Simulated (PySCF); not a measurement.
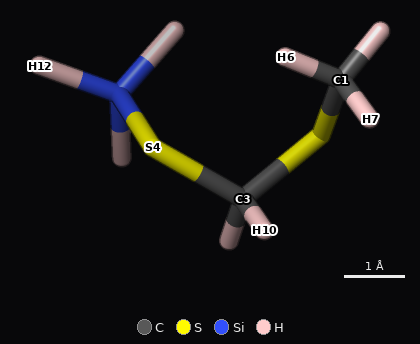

*The input geometry (stick view, seen at a tilt; atoms are numbered from 1 in the order of the input).*

Bond lengths as drawn: C–H 1.08 to 1.09 Å, C–S 1.81 to 1.82 Å, H–Si 1.45 to 1.46 Å and S–Si 2.15 Å.

**Excited-state calculation of C₂H₈S₂Si**

- system: C₂H₈S₂Si, SMILES CSCS[SiH3]
- method: TDDFT PBE0/MINI, vertical, gas phase, core orbitals frozen in the response (PySCF 2.14.0)

Some settings of this run were made unusual or wrong on purpose. The geometry comes from this level: GFN2-xTB.

## Input
```
{"job": {"kind": "uv", "xc": "PBE0", "basis": "MINI", "nstates": 12, "ntriplets": 0, "tda": false, "scf": {"conv": 0.01, "max_cycle": 63}}, "charge": 0, "multiplicity": 1}
C     -2.069890    -0.801645    -0.153528
S     -0.779792    -0.294907    -1.321720
C     -0.182126     1.175258    -0.448003
S      0.592024     0.841439     1.166254
Si     2.234149    -0.405386     0.551120
H     -1.638037    -0.842547     0.843110
H     -2.889029    -0.088436    -0.187498
H     -2.410921    -1.784720    -0.458702
H      0.541659     1.653931    -1.102994
H     -1.020567     1.841645    -0.257587
H      2.887718     0.297155    -0.546003
H      3.025024    -0.479605     1.765828
H      1.705401    -1.695439     0.131992
```

The first line tells a small driver script what to run in PySCF; the rest is the geometry in Å.

Launched with:
```bash
OMP_NUM_THREADS=1 python <driver script> task.json out
```

## Log
```
final grid: 100816 points
cycle   1  E = -1160.0333323548  dE = -1.078e-01  |g| = 1.958e-01  |ddm| = 5.204e+00
cycle   2  E = -1160.0432634946  dE = -9.931e-03  |g| = 1.714e-01  |ddm| = 1.012e+00
cycle   3  E = -1160.0554997828  dE = -1.224e-02  |g| = 2.990e-02  |ddm| = 4.260e-01
cycle   4  E = -1160.0558317244  dE = -3.319e-04  |g| = 6.516e-03  |ddm| = 7.509e-02
converged SCF energy = -1160.0558317244

Static polarisability (au): isotropic 54.892, principal 45.444 51.442 67.790

Singlet excitations
state   eV       nm        f      main configurations
  1   5.7024    217.4   0.00263   H->L 0.56, H-1->L 0.43
  2   6.0233    205.8   0.00492   H-1->L 0.56, H->L 0.40
  3   6.7177    184.6   0.04245   H->L+1 0.87
  4   7.0568    175.7   0.00209   H-1->L+1 0.96
  5   7.8107    158.7   0.00320   H->L+2 0.84, H->L+3 0.11
  6   7.9621    155.7   0.03197   H->L+3 0.73, H->L+2 0.12
  7   8.0954    153.2   0.14326   H-2->L 0.81
  8   8.5946    144.3   0.00959   H-1->L+2 0.47, H-2->L+1 0.40, H-1->L+3 0.10
  9   8.7300    142.0   0.00145   H-1->L+3 0.66, H-1->L+2 0.27
 10   8.9187    139.0   0.22546   H-2->L+1 0.50, H-1->L+2 0.19, H-1->L+3 0.18
 11   9.0234    137.4   0.00396   H->L+4 0.92
 12   9.2052    134.7   0.12070   H-3->L 0.69, H-1->L+4 0.12
```

## Outcome

| quantity | value |
| --- | --- |
| outcome | converged |
| total energy | −1160.055832 hartree |
| HOMO | −7.77 eV |
| LUMO | −0.77 eV |
| dipole moment | 0.55 D |
| mean polarisability | 54.89 a.u. |
| lowest excitation | 5.70 eV |
| hardware | 1 CPU thread, shared host |
| wall time | 2.2 s |
| peak memory | 0.38 GiB |

Some settings of this run were drawn to be unusual or wrong. It converged; results that depend on the unusual settings are not reference values.

Hardware: one thread of Arm Neoverse V2. The machine was shared with other jobs.
